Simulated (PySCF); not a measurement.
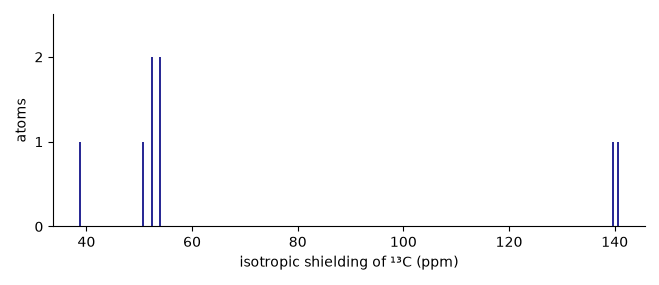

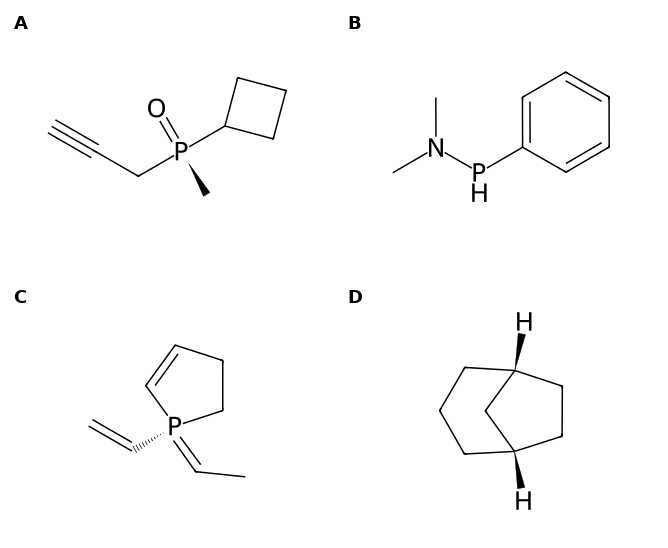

The sticks are computed shieldings of one of the molecules, for one fixed geometry (GFN2-xTB) with near-equal lines merged to their mean. Low shielding means a high chemical shift. Method: GIAO PBE0/pcSseg-1 NMR shielding, non-relativistic, gas phase (PySCF 2.14.0).

Which molecule gives this pattern?

Answer. B, `CN(C)Pc1ccccc1`. Its 8 C atoms give lines at 38.8, 50.7, 52.5 (2 atoms), 53.9 (2 atoms), 139.7, 140.6 ppm.

The geometry is semi-empirical. Around P such bond lengths and angles can be off by a tenth of an ångström or more and by several degrees, and values that hang on the shape move with them.

Time and hardware: 4 timed runs behind this (PBE0/pcSseg-1 NMR shielding; inputs of 22 to 23 atoms) needed 33 to 62 s of wall time each, on one thread (processor not recorded).
